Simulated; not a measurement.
Ag: geometry relaxation

System: Ag (Fm-3m, 1 atom in the cell).
Method: DFT, r2SCAN, PAW with the program's default frozen-core files, scalar-relativistic, no spin polarisation.

The structure was built on a prototype by a generator; it need not be a known phase. It belongs to a series of runs on one base structure; here: bulk cell relaxed. Figures and captions count atoms from 1; the log counts them from 0 in places.

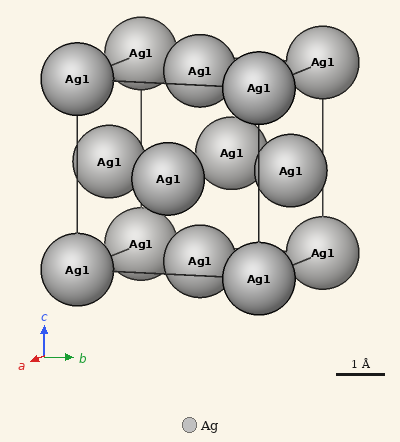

The structure as given in the input (spheres-only view of the cell 4 times as large as that of the calculation, set on its symmetry axes, seen slightly off an axis; atoms are numbered from 1 in the order of the input).

## Summary

| quantity | value |
| --- | --- |
| outcome | converged |
| space group (tolerance 0.01 Å) | Fm-3m (225) |
| electrons treated | 19 |
| free energy | −7603.9485 eV |
| Fermi energy | 17.029 eV |
| pressure | −0.03 GPa |
| final volume | 17.28 Å³ |
| largest force (length of the vector) at the end | under 0.001 eV/Å |
| final cell | a = 2.902 Å, b = 2.902 Å, c = 2.902 Å, α = 60.00°, β = 60.00°, γ = 60.00° |
| hardware | 2 threads of Intel Xeon (Sapphire Rapids), 64 GiB of memory available, shared host |
| wall time | 7.9 s (CPU time 15 s) |
| peak memory | 0.46 GiB |

## The input
```yaml
crystal:
  lattice:
    - [0.0, 2.0428264039, 2.0428264039]
    - [2.0428264039, 0.0, 2.0428264039]
    - [2.0428264039, 2.0428264039, 0.0]
  atoms:
    - { symbol: Ag, position: [0.0, 0.0, 0.0] }
kpoints:
  mp_grid: { grid: [18, 18, 18] }
scf:
  occupations: { method: fermi_dirac, width: 0.05 }
hamiltonian:
  xc: r2scan
  pseudopotentials: { kind: paw }
output:
  forces: true
  stress: true
  write_density: true
  write_potential: true
  elf: true
  volumetric_format: npy
relax:
  f_tol: 0.005
  max_steps: 40
  cell: {}
```

Command:
```bash
dft run input.yaml --threads 2 --pin off --max-ram 4096MiB --backend cpu --events-out ev --progress --plain --runs-dir out
```

## What the program printed
```
Engine: dft, x86_64-unknown-linux-gnu
Pseudopotentials: kind: paw
Pseudopotential: Ag, paw, valence charge 19, recommended cutoff 500 eV (meta_gga), Ag.paw
Functional definition: r2SCAN
  parameter k0 = 0.174
  parameter k1 = 0.065
  parameter a1 = 4.9479
  exchange = r2scan_x(k0 = k0, k1 = k1, a1 = a1)
  correlation = r2scan_c
Crystal: 1 atoms, lattice volume = 17.050 Å³
Basis set: ecut = 500 eV, 411 PW (Γ), exchange–correlation on 96×96×96 points (64 copies of the dense FFT grid, shifted against one another)
Bands: 14, of which v1, the nominal top of the filled ones, is band 10 counted from 1 (9 counted from 0)
Symmetry: 48 space group operations
Space group: Fm-3m (ITA 225), of the structure as read, at distance tolerance 2.6e-5 Å
k-points: 195 of 5832
Non-local potential: Ag, projectors of the file, l = 0: 3, l = 1: 2, l = 2: 2, l = 3: 1
PAW form: soft (Blöchl's): semilocal exchange-correlation on the pseudo side does not see the compensation charge
PAW frozen core: Ag, regenerated for the run's functional (the file was generated under x = pbe(κ = 0.804, μ = 0.2195149727645171), c = pbe(β = 0.06672455060314922))
PAW one-centre angular grid: Ag, 590 points (default); XC on 160 Gauss nodes
Initial density: superposition of atomic densities (neutral atoms: chi_scale 0, normalization atom), corrected by the library's trained network
Initial wavefunctions: pseudopotential atomic-orbital guess
Functional: x = r2scan, c = r2scan; τ floored in thin density (d = 2e-4 eV/Å³)
SCF iter   1: F=—  HF=-7603.950679 eV  |F-HF|=—  |Δ(HF+E_count)|=         —  Δρ=1.09e-2  dr2=1.86e-2  dr2_τ=5.80e-4  ethr=1.77e-3  ⟨swp⟩=4.7  Hψ=14079  notcnv=0
preconditioner: auto → none  [insulator: Δε(μ)=0.150 eV  Ē_g=17.124 eV  σ=0.050 eV  W_gap=0.55  n_scr=8 (ndim 8)  ℏωp=29.8 eV  f_vac=0.000  D(μ)=0.19/eV (n_scr^D=0)  ε∞_Penn≈4.0]
SCF iter   2: F=—  HF=-7603.947995 eV  |F-HF|=—  |Δ(HF+E_count)|=   2.68e-3  Δρ=6.12e-3  dr2=2.38e-3  dr2_τ=6.40e-4  ethr=9.80e-5  ⟨swp⟩=2.4  Hψ=5804  notcnv=0  defer=58
SCF iter   3: F=—  HF=-7603.947564 eV  |F-HF|=—  |Δ(HF+E_count)|=   4.31e-4  Δρ=2.36e-3  dr2=4.31e-4  dr2_τ=2.56e-5  ethr=1.25e-5  ⟨swp⟩=2.3  Hψ=4023  notcnv=0  defer=58
SCF iter   4: F=—  HF=-7603.947498 eV  |F-HF|=—  |Δ(HF+E_count)|=   6.58e-5  Δρ=4.81e-4  dr2=1.62e-5  dr2_τ=1.92e-6  ethr=2.27e-6  ⟨swp⟩=1.0  Hψ=2672  notcnv=0  defer=58
SCF iter   5: F=—  HF=-7603.947493 eV  |F-HF|=—  |Δ(HF+E_count)|=   5.54e-6  Δρ=5.49e-5  dr2=1.99e-7  dr2_τ=3.10e-8  ethr=8.54e-8  ⟨swp⟩=1.5  Hψ=3225  notcnv=0  defer=58
SCF iter   6: F=-7603.947493 eV  HF=-7603.947493 eV  |F-HF|=1.26e-8  |Δ(HF+E_count)|=   2.42e-7  Δρ=7.77e-6  dr2=7.16e-9  dr2_τ=4.26e-10  ethr=5.26e-10  ⟨swp⟩=7.4  Hψ=13131  notcnv=0
SCF 1 converged in 6 iterations: F = -7603.947493 eV  dr2 = 7.16e-9
  greatest PAW one-centre occupation: 1.000 electrons in one spin orbital (limit 2), on the Ag atom at site 0 (counted from 0), in its partial waves of l = 1
relax step   1: F+E_penalty+E_count = -7603.94749285 eV  Δ(F+E_penalty+E_count) = +0.000e0 eV  max|allowed force component| = 0.000e0 eV/Å  Δτ_max = 0.0000 Å  P = +1.443 GPa  Ω = 17.050 Å³  (6 SCF iters, dr2 threshold 1.00e-7 eV, accepted)
Crystal: 1 atoms, lattice volume = 17.460 Å³
Basis set: ecut = 500 eV, 459 PW (Γ), exchange–correlation on 96×96×96 points (64 copies of the dense FFT grid, shifted against one another)
Initial density: handed on by an earlier stage of this run
Initial wavefunctions: those handed on with the density
iter 1 solved again at ethr=1.45e-5 eV; its pass at ethr=3.10e-3 eV (dr2=2.76e-3 eV) is discarded
SCF iter   1: F=—  HF=-7603.930227 eV  |F-HF|=—  |Δ(HF+E_count)|=         —  Δρ=4.04e-3  dr2=2.91e-3  dr2_τ=1.40e-2  ethr=1.45e-5  ⟨swp⟩=1.0  Hψ=17877  notcnv=0
preconditioner: auto → none  [insulator: Δε(μ)=0.132 eV  Ē_g=16.788 eV  σ=0.050 eV  W_gap=0.53  n_scr=8 (ndim 8)  ℏωp=29.5 eV  f_vac=0.000  D(μ)=0.21/eV (n_scr^D=0)  ε∞_Penn≈4.1]
SCF iter   2: F=—  HF=-7603.948243 eV  |F-HF|=—  |Δ(HF+E_count)|=   1.80e-2  Δρ=3.75e-3  dr2=1.90e-3  dr2_τ=1.36e-4  ethr=1.45e-5  ⟨swp⟩=2.0  Hψ=5117  notcnv=0
SCF iter   3: F=—  HF=-7603.947675 eV  |F-HF|=—  |Δ(HF+E_count)|=   5.67e-4  Δρ=1.01e-3  dr2=1.09e-4  dr2_τ=7.58e-6  ethr=1.00e-5  ⟨swp⟩=2.3  Hψ=3946  notcnv=0
SCF iter   4: F=—  HF=-7603.947659 eV  |F-HF|=—  |Δ(HF+E_count)|=   1.62e-5  Δρ=5.29e-4  dr2=4.58e-5  dr2_τ=1.34e-6  ethr=5.74e-7  ⟨swp⟩=2.0  Hψ=4593  notcnv=0
SCF iter   5: F=—  HF=-7603.947653 eV  |F-HF|=—  |Δ(HF+E_count)|=   5.38e-6  Δρ=2.59e-4  dr2=1.10e-5  dr2_τ=2.75e-7  ethr=2.41e-7  ⟨swp⟩=1.1  Hψ=2813  notcnv=0
SCF iter   6: F=—  HF=-7603.947651 eV  |F-HF|=—  |Δ(HF+E_count)|=   2.25e-6  Δρ=1.15e-4  dr2=2.16e-6  dr2_τ=5.55e-8  ethr=5.77e-8  ⟨swp⟩=1.8  Hψ=3519  notcnv=0
SCF iter   7: F=—  HF=-7603.947651 eV  |F-HF|=—  |Δ(HF+E_count)|=   4.47e-7  Δρ=5.43e-5  dr2=4.72e-7  dr2_τ=1.33e-8  ethr=1.13e-8  ⟨swp⟩=1.2  Hψ=2957  notcnv=0
SCF iter   8: F=-7603.947651 eV  HF=-7603.947651 eV  |F-HF|=2.75e-8  |Δ(HF+E_count)|=   1.19e-7  Δρ=1.49e-5  dr2=3.53e-8  dr2_τ=9.55e-10  ethr=5.26e-10  ⟨swp⟩=5.0  Hψ=14612  notcnv=0
SCF 2 converged in 8 iterations: F = -7603.947651 eV  dr2 = 3.53e-8
  greatest PAW one-centre occupation: 1.001 electrons in one spin orbital (limit 2), on the Ag atom at site 0 (counted from 0), in its partial waves of l = 1
relax step   2: F+E_penalty+E_count = -7603.94765064 eV  Δ(F+E_penalty+E_count) = -1.578e-4 eV  max|allowed force component| = 0.000e0 eV/Å  Δτ_max = 0.0000 Å  P = -1.057 GPa  Ω = 17.460 Å³  energy of the carried Pulay correction = -2.473e-4 eV  (8 SCF iters, dr2 threshold 1.00e-7 eV, accepted)
Crystal: 1 atoms, lattice volume = 17.284 Å³
iter 1 solved again at ethr=2.52e-6 eV; its pass at ethr=3.10e-3 eV (dr2=4.78e-4 eV) is discarded
SCF iter   1: F=—  HF=-7603.944986 eV  |F-HF|=—  |Δ(HF+E_count)|=         —  Δρ=1.68e-3  dr2=5.03e-4  dr2_τ=2.49e-3  ethr=2.52e-6  ⟨swp⟩=2.5  Hψ=17540  notcnv=0
preconditioner: auto → none  [insulator: Δε(μ)=0.155 eV  Ē_g=16.892 eV  σ=0.050 eV  W_gap=0.59  n_scr=8 (ndim 8)  ℏωp=29.6 eV  f_vac=0.000  D(μ)=0.20/eV (n_scr^D=0)  ε∞_Penn≈4.1]
SCF iter   2: F=—  HF=-7603.948470 eV  |F-HF|=—  |Δ(HF+E_count)|=   3.48e-3  Δρ=1.54e-3  dr2=3.18e-4  dr2_τ=2.26e-5  ethr=2.52e-6  ⟨swp⟩=2.1  Hψ=4237  notcnv=0
SCF iter   3: F=—  HF=-7603.948394 eV  |F-HF|=—  |Δ(HF+E_count)|=   7.61e-5  Δρ=4.07e-4  dr2=1.79e-5  dr2_τ=1.25e-6  ethr=1.67e-6  ⟨swp⟩=2.4  Hψ=3904  notcnv=0
SCF iter   4: F=—  HF=-7603.948364 eV  |F-HF|=—  |Δ(HF+E_count)|=   2.99e-5  Δρ=1.74e-4  dr2=5.09e-6  dr2_τ=1.46e-7  ethr=9.41e-8  ⟨swp⟩=2.0  Hψ=4593  notcnv=0
SCF iter   5: F=—  HF=-7603.948363 eV  |F-HF|=—  |Δ(HF+E_count)|=   1.08e-6  Δρ=8.21e-5  dr2=1.13e-6  dr2_τ=2.64e-8  ethr=2.68e-8  ⟨swp⟩=1.3  Hψ=2997  notcnv=0
SCF iter   6: F=—  HF=-7603.948363 eV  |F-HF|=—  |Δ(HF+E_count)|=   2.21e-7  Δρ=3.77e-5  dr2=2.34e-7  dr2_τ=5.92e-9  ethr=5.92e-9  ⟨swp⟩=1.6  Hψ=3329  notcnv=0
SCF iter   7: F=-7603.948363 eV  HF=-7603.948363 eV  |F-HF|=3.72e-8  |Δ(HF+E_count)|=   4.79e-8  Δρ=1.74e-5  dr2=4.92e-8  dr2_τ=1.32e-9  ethr=5.26e-10  ⟨swp⟩=6.1  Hψ=12070  notcnv=0
SCF 3 converged in 7 iterations: F = -7603.948363 eV  dr2 = 4.92e-8
relax step   3: F+E_penalty+E_count = -7603.94836274 eV  Δ(F+E_penalty+E_count) = -7.121e-4 eV  max|allowed force component| = 0.000e0 eV/Å  Δτ_max = 0.0000 Å  P = -0.037 GPa  Ω = 17.284 Å³  energy of the carried Pulay correction = -1.420e-4 eV  (7 SCF iters, dr2 threshold 1.00e-7 eV, accepted)
Initial wavefunctions: pseudopotential atomic-orbital guess (no wavefunctions were taken with the density)
iter 1 solved again at ethr=4.06e-10 eV; its pass at ethr=3.10e-3 eV (dr2=7.71e-8 eV) is discarded
SCF iter   1: F=—  HF=-7603.948509 eV  |F-HF|=—  |Δ(HF+E_count)|=         —  Δρ=4.91e-5  dr2=1.16e-7  dr2_τ=3.99e-7  ethr=4.06e-10  ⟨swp⟩=4.0  Hψ=23061  notcnv=0
preconditioner: auto → none  [insulator: Δε(μ)=0.152 eV  Ē_g=16.890 eV  σ=0.050 eV  W_gap=0.58  n_scr=8 (ndim 8)  ℏωp=29.6 eV  f_vac=0.000  D(μ)=0.20/eV (n_scr^D=0)  ε∞_Penn≈4.1]
SCF iter   2: F=—  HF=-7603.948509 eV  |F-HF|=—  |Δ(HF+E_count)|=   5.67e-8  Δρ=2.06e-5  dr2=1.54e-8  dr2_τ=7.64e-9  ethr=4.06e-10  ⟨swp⟩=2.0  Hψ=4593  notcnv=0
SCF iter   3: F=—  HF=-7603.948509 eV  |F-HF|=—  |Δ(HF+E_count)|=   1.04e-8  Δρ=1.13e-5  dr2=4.32e-9  dr2_τ=3.09e-9  ethr=8.09e-11  ⟨swp⟩=2.0  Hψ=3770  notcnv=0
SCF iter   4: F=—  HF=-7603.948509 eV  |F-HF|=—  |Δ(HF+E_count)|=   5.40e-9  Δρ=6.77e-7  dr2=2.19e-11  dr2_τ=1.82e-11  ethr=2.27e-11  ⟨swp⟩=2.0  Hψ=3875  notcnv=0
SCF iter   5: F=-7603.948509 eV  HF=-7603.948509 eV  |F-HF|=5.46e-12  |Δ(HF+E_count)|=  5.09e-11  Δρ=1.23e-7  dr2=1.38e-12  dr2_τ=7.44e-13  ethr=1.00e-12  ⟨swp⟩=5.0  Hψ=9980  notcnv=0
SCF 4 converged in 5 iterations: F = -7603.948509 eV  dr2 = 1.38e-12
relax step   4: F+E_penalty+E_count = -7603.94850940 eV  Δ(F+E_penalty+E_count) = -1.467e-4 eV  max|allowed force component| = 0.000e0 eV/Å  Δτ_max = 0.0000 Å  P = -0.028 GPa  Ω = 17.284 Å³  stress off target by 2.84e-2 GPa  SCF on the basis re-selected at this cell (its energy is not comparable with the rows above)  (5 SCF iters)
```

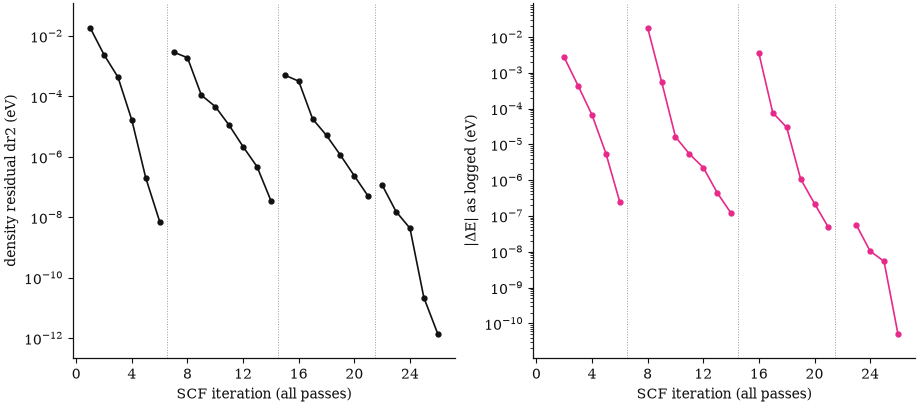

Convergence of the self-consistent field: density residual dr2 and size of the energy change against the SCF iteration. The dotted lines part the SCF passes of the relaxation: geometry steps, rejected trials and re-solves on a re-selected basis. The passes take 6, 8, 7 and 5 iterations.

```
basis re-selected at this cell: Δ(F+E_penalty+E_count) = -1.467e-4 eV, ΔP = +0.008 GPa vs the last step (what re-selecting the basis moved, of the pressure what is left beyond the Pulay correction that the steps carried, after the strain that the cell walked since its last selection, with what the two solves' SCF thresholds leave and, on support functions, any second-order correction that the steps lacked; it is no measure of the basis error at this ecutwfc). This SCF's stress stands 2.84e-2 GPa from its target on what of the cell is left free (relax.cell.stress_tol is 5.00e-2 GPa) and its largest allowed force component is 0.00e0 eV/Å (relax.f_tol is 5.00e-3 eV/Å): within both
SCF converged after 5 iterations
Free energy (F): -7603.948509 eV
Harris-Foulkes:  -7603.948509 eV  (|F-HF|=5.46e-12)
Internal energy: -7603.946836 eV  (E = F + TS)
E sigma→0 (E₀):  -7603.947673 eV
Entropy (-TS):   -0.001673 eV (-1.673 meV/atom)
Fermi energy:    17.029308 eV
--- Per-component energies (eV) ---
  E_band       = -259.424448
  E_kinetic    = 528.055260
  E_local      = -2219.430140  (includes V_loc(G=0)·N_el)
  E_nonlocal   = 81.253150
  E_hartree    = 1010.980376
  E_xc         = -178.453923
  E_vxc        = -262.913875  (∫ρ·V_xc dr)
  E_paw        = -3922.366684  (= ΣΔE_a)
  E_vpaw       = -427.278823  (= ΣTr[D̂ρ^β])
  E_aug_tail   = 0.000065  (compensation charges beyond the density's cutoff)
  E_vtau       = 18.929098  (kinetic-family band-sum trace: ∫τ·v_τ [+ j·A + Jᵃ·Aᵃ] dr)
  E_ewald      = -2903.475630
  E_core_change = -0.509311  (= ΣΔE_core)
  E_smearing   = -0.001673  (= −TS)
  E_closure    = 0.000000  (closes the sum)
  Σ components = -7603.948509   (vs F -7603.948509, Δ=0.00e0)
--- Forces (eV/Å), atoms counted from 1 ---
  atom   1  Ag    -0.00000000     0.00000000     0.00000000
  max |Σ_I F_I| component: 3.70e-32 eV/Å
--- Stress (GPa, compression-positive) ---
       -0.028397      -0.000000       0.000000
       -0.000000      -0.028397       0.000000
       -0.000000      -0.000000      -0.028397
  P = ⅓ Tr σ = -0.0284 GPa (-0.284 kbar)
--- Band table (eV; the first three rows and the last of 195) ---
  k-point 0: bands = ["-77.5951", "-40.1258", "-40.1258", "-40.1258", "9.2045", "11.9447", "11.9447", "11.9447", "12.9614", "12.9614", "33.4032", "37.0908", "37.0908", "37.0908"]
  k-point 1: bands = ["-77.5947", "-40.1307", "-40.1265", "-40.1265", "9.3035", "11.9228", "11.9717", "11.9717", "12.9512", "12.9512", "33.4230", "36.2560", "37.1332", "37.1332"]
  k-point 2: bands = ["-77.5932", "-40.1447", "-40.1286", "-40.1286", "9.5886", "11.8738", "12.0418", "12.0418", "12.9313", "12.9313", "33.1863", "34.8277", "37.2381", "37.2381"]
  k-point 194: bands = ["-77.5729", "-40.2415", "-40.2256", "-40.1886", "11.0526", "11.4389", "11.9688", "13.0104", "13.9708", "22.5021", "23.9107", "24.2152", "25.5249", "39.2632"]
--- Relaxed structure (3 steps of the walk, 3 accepted, 1 SCFs on fresh bases) ---
  F+E_penalty+E_count = -7603.94850940 eV   max|allowed force component| = 0.000e0 eV/Å   (the final SCF, on the basis selected at the relaxed cell)
  cell:  # Å, volume = 17.2843 Å³
    - [4.378835340769646e-35, 2.052140542767175, 2.052140542767175]
    - [2.052140542767175, 3.7419138366576977e-35, 2.052140542767175]
    - [2.052140542767175, 2.052140542767175, -6.369215041119483e-36]
  atoms:
    - { symbol: Ag, position: [0.0, 0.0, 0.0] }
```

## File rho_z.tsv
```
# z_ang	rho[e/angstrom^3]
# format = dft-planar-average/11
# lattice	0.000000000	2.052140543	2.052140543
# lattice	2.052140543	0.000000000	2.052140543
# lattice	2.052140543	2.052140543	-0.000000000
# sites	1
# site	47	0.000000000	0.000000000	0.000000000
0.000000	2.603254e0
0.120924	2.517075e0
0.241847	2.275700e0
0.362771	1.924926e0
0.483694	1.525138e0
0.604618	1.135504e0
0.725541	8.015499e-1
0.846465	5.480208e-1
0.967388	3.777951e-1
1.088312	2.764196e-1
1.209235	2.213265e-1
1.330159	1.936431e-1
1.451082	1.849051e-1
1.572006	1.936431e-1
1.692930	2.213265e-1
1.813853	2.764196e-1
1.934777	3.777951e-1
2.055700	5.480208e-1
2.176624	8.015499e-1
2.297547	1.135504e0
2.418471	1.525138e0
2.539394	1.924926e0
2.660318	2.275700e0
2.781241	2.517075e0
```

## Trajectory as extended XYZ (Å, eV, eV/Å), 4 frames, from step=1 to step=4
```
1
Lattice="0.0000 2.0428 2.0428 2.0428 0.0000 2.0428 2.0428 2.0428 0.0000" Properties=species:S:1:pos:R:3:forces:R:3 step=1 energy=-7603.94749 pressure_GPa=1.44
Ag    0.0000    0.0000    0.0000    0.0000   0.0000   0.0000
1
Lattice="0.0000 2.0591 2.0591 2.0591 0.0000 2.0591 2.0591 2.0591 0.0000" Properties=species:S:1:pos:R:3:forces:R:3 step=2 energy=-7603.94765 pressure_GPa=-1.06
Ag    0.0000    0.0000    0.0000    0.0000   0.0000   0.0000
1
Lattice="0.0000 2.0521 2.0521 2.0521 0.0000 2.0521 2.0521 2.0521 0.0000" Properties=species:S:1:pos:R:3:forces:R:3 step=3 energy=-7603.94836 pressure_GPa=-0.04
Ag    0.0000    0.0000    0.0000    0.0000   0.0000   0.0000
1
Lattice="0.0000 2.0521 2.0521 2.0521 0.0000 2.0521 2.0521 2.0521 0.0000" Properties=species:S:1:pos:R:3:forces:R:3 step=4 energy=-7603.94851 pressure_GPa=-0.03
Ag    0.0000    0.0000    0.0000    0.0000   0.0000   0.0000
```

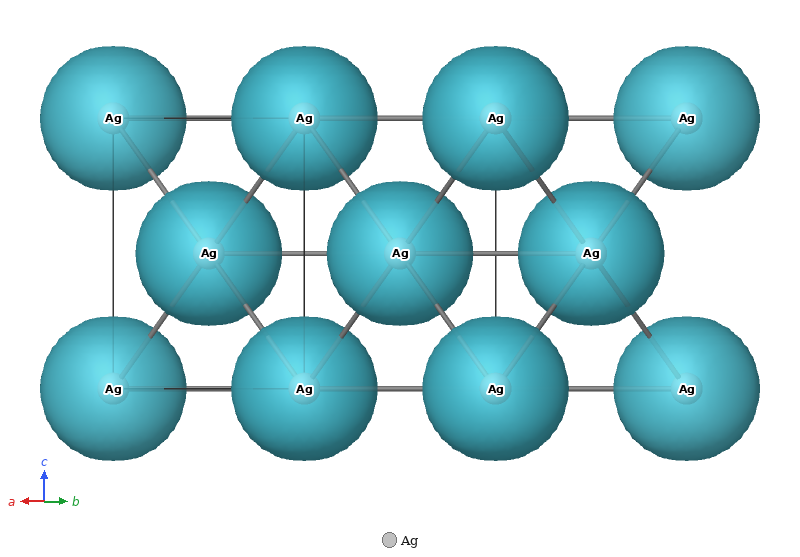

Isosurface of the valence pseudo-density at 0.4 e/Å³ (cyan), seen along [110]. Sticks mark near contacts. The outline is the cell set on symmetry axes. At this value the density breaks into separate islands; it holds about 85 % of the electrons treated as valence (semicore included). It is pinched off along the Ag–Ag (2.90 Å) contacts. On the grid the lowest density along these lines, outside the cores, is 0.2 e/Å³ (Ag–Ag, 2.90 Å). The fields are those of the smooth PAW valence density.

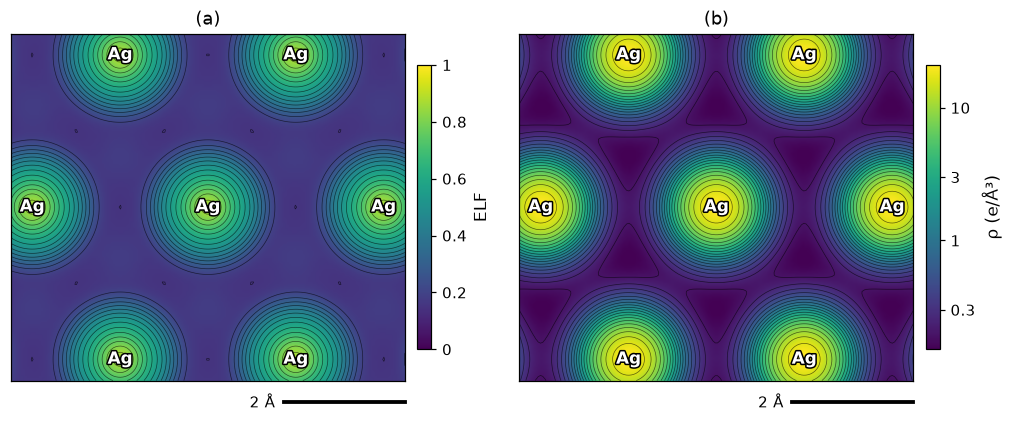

(a) electron localisation function; (b) valence charge density (pseudo) on the (111) plane of the conventional cell. The section cuts through Ag sites. Ag–Ag (2.90 Å): ρ at the midpoint is about 0.21 e/Å³; the ELF is about 0.15 at the midpoint (no shared electron pair). Away from the nuclei the density in this plane falls to 0.15 e/Å³ at its lowest. The strong features right at Ag lie inside the PAW spheres (semicore, d or f shells) and say nothing about bonding.
